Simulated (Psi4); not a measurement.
**Run report: CH₂GeN, single-point calculation (part 1 of 2)**

- system: CH₂GeN, multiplicity 2
- method: PBE/def2-SVP, UKS, dispersion D3(BJ) (Psi4 1.11)

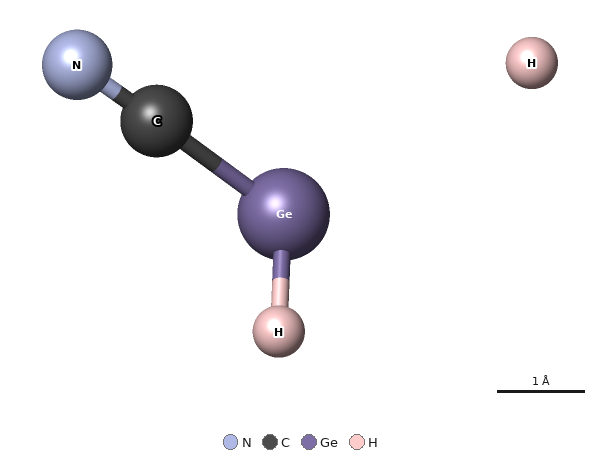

Fig. 1: The input geometry (ball-and-stick view, seen on its broad side). Sticks mark near contacts. Bond lengths as drawn: C–Ge 1.91 Å, C–N 1.15 Å and Ge–H 1.53 Å.

## Input file (ch2gen.in)
```
memory 1.6 GB

molecule m {
  0 2
  N      3.202303    -0.142018     1.240160
  C      2.450003     0.351382     0.517360
  Ge     1.295703     1.128682    -0.793140
  H     -1.658900    -0.498000    -0.695900
  H      1.207303     2.635682    -0.521940
  units angstrom
  symmetry c1
}

set {
  basis     def2-SVP
  reference uks
}

set reference uhf
set stability_analysis follow
set max_attempts 5
energy("scf")
set reference uks
set stability_analysis none
set guess read
set guess_mix false

result, w = energy("pbe-d3(bj)", return_wfn=True)
print_variables()
```

Hardware: 1 thread of Intel Xeon @ 2.50GHz (Skylake/Cascade Lake), 96 GiB of memory available, shared host.

Run as:
```bash
psi4 ch2gen.in ch2gen.out -n 1
```

## What the program printed
```
Psi4 1.11 release

   => Loading Basis Set <=

    Name: DEF2-SVP
    Role: ORBITAL
    Keyword: BASIS

         ---------------------------------------------------------
                                   SCF
                              UHF Reference
                        1 Threads,   1525 MiB Core
         ---------------------------------------------------------

  ==> Geometry <==

    Molecular point group: c1
    Full point group: C1

    Geometry (in Angstrom), charge = 0, multiplicity = 2:

       Center              X                  Y                   Z               Mass
    ------------   -----------------  -----------------  -----------------  -----------------
         N            1.538902507385    -1.003464852978     1.596083830198    14.003074004430
         C            0.786602507385    -0.510064852978     0.873283830198    12.000000000000
         GE          -0.367697492615     0.267235147022    -0.437216169802    73.921177761000
         H           -3.322300492615    -1.359446852978    -0.339976169802     1.007825032230
         H           -0.456097492615     1.774235147022    -0.166016169802     1.007825032230

  Running in c1 symmetry.

  Rotational constants: A =      1.38521  B =      0.12247  C =      0.11446 [cm^-1]
  Rotational constants: A =  41527.50715  B =   3671.46742  C =   3431.38925 [MHz]
  Nuclear repulsion =  130.818681787906144

  Charge       = 0
  Multiplicity = 2
  Electrons    = 47
  Nalpha       = 24
  Nbeta        = 23

  ==> Algorithm <==

  SCF Algorithm Type is DF.
  DIIS enabled.
  MOM disabled.
  Fractional occupation disabled.
  Guess Type is SAD.
  Energy threshold   = 1.00e-06
  Density threshold  = 1.00e-06
  Integral threshold = 1.00e-12

  ==> Primary Basis <==

  Basis Set: DEF2-SVP
    Blend: DEF2-SVP
    Number of shells: 30
    Number of basis functions: 70
    Number of Cartesian functions: 75
    Spherical Harmonics?: true
    Max angular momentum: 2

   => Loading Basis Set <=

    Name: (DEF2-SVP AUX)
    Role: JKFIT
    Keyword: DF_BASIS_SCF

  ==> Integral Setup <==

  DFHelper Memory: AOs need 0.019 GiB; user supplied 1.118 GiB.
  SCF_SUBTYPE=INCORE selected. In-core MEM_DF algorithm will be used.
  Using in-core AOs.

  ==> MemDFJK: Density-Fitted J/K Matrices <==

    J tasked:                   Yes
    K tasked:                   Yes
    wK tasked:                   No
    Memory [MiB]:              1144
    Algorithm:                 Core
    Schwarz Cutoff:           1E-12
    Mask sparsity (%):       3.3878
    Fitting Condition:        1E-10

   => Auxiliary Basis Set <=

  Basis Set: (DEF2-SVP AUX)
    Blend: DEF2-UNIVERSAL-JKFIT
    Number of shells: 122
    Number of basis functions: 454
    Number of Cartesian functions: 593
    Spherical Harmonics?: true
    Max angular momentum: 5

  Minimum eigenvalue in the overlap matrix is 4.0739973641E-03.
  Reciprocal condition number of the overlap matrix is 1.0498099481E-03.
    Using symmetric orthogonalization.

  ==> Pre-Iterations <==

  SCF Guess: Superposition of Atomic Densities via on-the-fly atomic UHF (no occupation information).

   -------------------------
    Irrep   Nso     Nmo
   -------------------------
     A         70      70
   -------------------------
    Total      70      70
   -------------------------

  ==> Iterations <==

                           Total Energy        Delta E     RMS |[F,P]|

   @DF-UHF iter SAD: -2163.29521174936963   -2.16330e+03   0.00000e+00
   @DF-UHF iter   1: -2166.90646391663722   -3.61125e+00   3.01915e-02 DIIS/ADIIS
   @DF-UHF iter   2: -2167.39697256416184   -4.90509e-01   2.74131e-02 DIIS/ADIIS
   @DF-UHF iter   3: -2168.26111161879680   -8.64139e-01   1.54102e-03 DIIS/ADIIS
   @DF-UHF iter   4: -2168.28404205778452   -2.29304e-02   1.18956e-03 DIIS/ADIIS
   @DF-UHF iter   5: -2168.30514402505423   -2.11020e-02   1.15483e-03 DIIS/ADIIS
   @DF-UHF iter   6: -2168.29813514797206    7.00888e-03   1.10821e-03 DIIS/ADIIS
   @DF-UHF iter   7: -2168.27430596750082    2.38292e-02   5.18594e-04 DIIS/ADIIS
   @DF-UHF iter   8: -2168.27982561056024   -5.51964e-03   6.18412e-04 DIIS/ADIIS
   @DF-UHF iter   9: -2168.28000453207414   -1.78922e-04   4.98432e-04 DIIS/ADIIS
   @DF-UHF iter  10: -2168.27874467994161    1.25985e-03   2.18974e-04 DIIS/ADIIS
   @DF-UHF iter  11: -2168.27801724971914    7.27430e-04   7.88903e-05 DIIS
   @DF-UHF iter  12: -2168.27796254233226    5.47074e-05   4.49171e-05 DIIS
   @DF-UHF iter  13: -2168.27799157471145   -2.90324e-05   3.61218e-05 DIIS
   @DF-UHF iter  14: -2168.27803324163506   -4.16669e-05   3.44761e-05 DIIS
   @DF-UHF iter  15: -2168.27807373312362   -4.04915e-05   2.65886e-05 DIIS
   @DF-UHF iter  16: -2168.27811015026782   -3.64171e-05   2.13250e-05 DIIS
   @DF-UHF iter  17: -2168.27813248176199   -2.23315e-05   1.76005e-05 DIIS
   @DF-UHF iter  18: -2168.27814973858858   -1.72568e-05   1.44407e-05 DIIS
   @DF-UHF iter  19: -2168.27816320746024   -1.34689e-05   1.06939e-05 DIIS
   @DF-UHF iter  20: -2168.27817206642840   -8.85897e-06   6.18075e-06 DIIS
   @DF-UHF iter  21: -2168.27817421073223   -2.14430e-06   3.11630e-06 DIIS
   @DF-UHF iter  22: -2168.27817464648479   -4.35753e-07   1.09524e-06 DIIS
   @DF-UHF iter  23: -2168.27817466780743   -2.13226e-08   4.24703e-07 DIIS
  Energy and wave function converged.

    Negative totally symmetric eigenvalue detected: -0.211403
    Wavefunction unstable!
    Lowest UHF->UHF stability eigenvalues:
       A -0.211403

    Rotating orbitals by 0.5 * pi / 2 radians along unstable eigenvector.
    Running SCF again with the rotated orbitals.
   @DF-UHF iter  24: -2168.23228126716458   -2.16823e+03   2.89187e-03 DIIS/ADIIS
   @DF-UHF iter  25: -2168.34114264909476   -1.08861e-01   1.28114e-03 DIIS/ADIIS
   @DF-UHF iter  26: -2168.35771757645898   -1.65749e-02   6.45347e-04 DIIS/ADIIS
   @DF-UHF iter  27: -2168.35970867633387   -1.99110e-03   1.76981e-04 DIIS/ADIIS
   @DF-UHF iter  28: -2168.35994261062206   -2.33934e-04   8.40108e-05 DIIS
   @DF-UHF iter  29: -2168.35997452138736   -3.19108e-05   3.72245e-05 DIIS
   @DF-UHF iter  30: -2168.35999142617493   -1.69048e-05   2.58866e-05 DIIS
   @DF-UHF iter  31: -2168.36000504640378   -1.36202e-05   2.09962e-05 DIIS
   @DF-UHF iter  32: -2168.36002465476304   -1.96084e-05   1.43255e-05 DIIS
   @DF-UHF iter  33: -2168.36003596866476   -1.13139e-05   8.98572e-06 DIIS
   @DF-UHF iter  34: -2168.36003963704070   -3.66838e-06   5.44768e-06 DIIS
   @DF-UHF iter  35: -2168.36004091168570   -1.27465e-06   2.70749e-06 DIIS
   @DF-UHF iter  36: -2168.36004115107289   -2.39387e-07   1.46128e-06 DIIS
   @DF-UHF iter  37: -2168.36004120114330   -5.00704e-08   9.40996e-07 DIIS
    Wavefunction stable under totally symmetric rotations.
    Lowest totally symmetric eigenvalue: 0.052485
    Lowest UHF->UHF stability eigenvalues:
       A 0.052485

    Stability analysis over.

  ==> Post-Iterations <==

   @Spin Contamination Metric:   1.068052129E+00
   @S^2 Expected:                7.500000000E-01
   @S^2 Observed:                1.818052129E+00
   @S   Expected:                5.000000000E-01
   @S   Observed:                5.000000000E-01

    Orbital Energies [Eh]
    ---------------------

    Alpha Occupied:

       1A   -405.257212     2A    -52.183176     3A    -46.285759
       4A    -46.284421     5A    -46.282410     6A    -15.592750
       7A    -11.264084     8A     -7.243239     9A     -5.222461
      10A     -5.220825    11A     -5.215205    12A     -1.691730
      13A     -1.689656    14A     -1.689346    15A     -1.687200
      16A     -1.686592    17A     -1.226894    18A     -0.814664
      19A     -0.615102    20A     -0.553317    21A     -0.515008
      22A     -0.506374    23A     -0.437768    24A     -0.331004

    Alpha Virtual:

      25A      0.057586    26A      0.106880    27A      0.143355
      28A      0.186906    29A      0.214956    30A      0.235535
      31A      0.366478    32A      0.414682    33A      0.451044
      34A      0.485284    35A      0.571314    36A      0.589503
      37A      0.612368    38A      0.640623    39A      0.750282
      40A      0.775424    41A      0.781284    42A      0.794027
      43A      0.871913    44A      0.901007    45A      1.037502
      46A      1.110017    47A      1.116295    48A      1.236446
      49A      1.423692    50A      1.714515    51A      1.715804
      52A      1.742119    53A      1.757472    54A      1.760420
      55A      1.904825    56A      1.916210    57A      1.987284
      58A      2.033894    59A      2.111477    60A      2.571972
      61A      2.576535    62A      2.671340    63A      2.696673
      64A      2.760485    65A      2.763611    66A      2.926198
      67A      3.119835    68A      3.217393    69A      3.226575
      70A      3.715942

    Beta Occupied:

       1A   -405.251956     2A    -52.180559     3A    -46.281876
       4A    -46.281013     5A    -46.280851     6A    -15.574369
       7A    -11.275541     8A     -7.231800     9A     -5.213801
      10A     -5.209698    11A     -5.206076    12A     -1.689032
      13A     -1.684699    14A     -1.683259    15A     -1.682451
      16A     -1.681379    17A     -1.195360    18A     -0.748744
      19A     -0.574279    20A     -0.523502    21A     -0.510410
      22A     -0.475476    23A     -0.474839

    Beta Virtual:

      24A     -0.027690    25A      0.043822    26A      0.157452
      27A      0.178095    28A      0.221215    29A      0.241918
      30A      0.276593    31A      0.388700    32A      0.467052
      33A      0.523822    34A      0.557482    35A      0.618674
      36A      0.626948    37A      0.636504    38A      0.660577
      39A      0.668568    40A      0.771509    41A      0.778877
      42A      0.792291    43A      0.881411    44A      0.913553
      45A      1.061903    46A      1.149125    47A      1.152123
      48A      1.246756    49A      1.435079    50A      1.586291
      51A      1.587789    52A      1.621373    53A      1.774596
      54A      1.777382    55A      1.880125    56A      1.893429
      57A      1.993163    58A      2.040951    59A      2.130257
      60A      2.616845    61A      2.620796    62A      2.688270
      63A      2.729449    64A      2.787308    65A      2.789963
      66A      2.946012    67A      3.131015    68A      3.231535
      69A      3.241029    70A      3.726545

    Final Occupation by Irrep:
              A
    DOCC [    23 ]
    SOCC [     1 ]
    NA   [    24 ]
    NB   [    23 ]

  @DF-UHF Final Energy: -2168.36004120114330

   => Energetics <=

    Nuclear Repulsion Energy =            130.8186817879061437
    One-Electron Energy =               -3279.9503102580488303
    Two-Electron Energy =                 980.7715872689990420
    Total Energy =                      -2168.3600412011433036

  UHF NO Occupations:
  HONO-2 :   22  A 1.9719222
  HONO-1 :   23  A 1.1917402
  HONO-0 :   24  A 1.0000000
  LUNO+0 :   25  A 0.8082598
  LUNO+1 :   26  A 0.0280778
  LUNO+2 :   27  A 0.0210804
  LUNO+3 :   28  A 0.0021152

Computation Completed

Properties will be evaluated at   0.000000,   0.000000,   0.000000 [a0]

Properties computed using the SCF density matrix

 Multipole Moments:

 ------------------------------------------------------------------------------------
     Multipole            Electronic (a.u.)      Nuclear  (a.u.)        Total (a.u.)
 ------------------------------------------------------------------------------------

 L = 1.  Multiply by 2.5417464519 to convert [e a0] to [Debye]
 Dipole X            :         -0.8770554           -0.0997495           -0.9768048
 Dipole Y            :          2.7069620           -2.1133376            0.5936244
 Dipole Z            :         -4.7090332            3.6195437           -1.0894895
 Magnitude           :                                                    1.5790899

 ------------------------------------------------------------------------------------

	total time  =          4 seconds =       0.07 minutes

   => Loading Basis Set <=

    Name: DEF2-SVP
    Role: ORBITAL
    Keyword: BASIS

   => PBE-D3(BJ): Empirical Dispersion <=

        s6 =       1.000000
        s8 =       0.787500
        a1 =       0.428900
        a2 =       4.440700

         ---------------------------------------------------------
                                   SCF
                              UKS Reference
                        1 Threads,   1525 MiB Core
         ---------------------------------------------------------

  ==> Geometry <==

    Molecular point group: c1
    Full point group: C1
```

Run time: the Psi4 run behind this (5 atoms in its input) needed 12 s (wall time) on one thread of Intel Xeon Platinum 8259CL (Skylake/Cascade Lake). The machine was shared with other jobs.
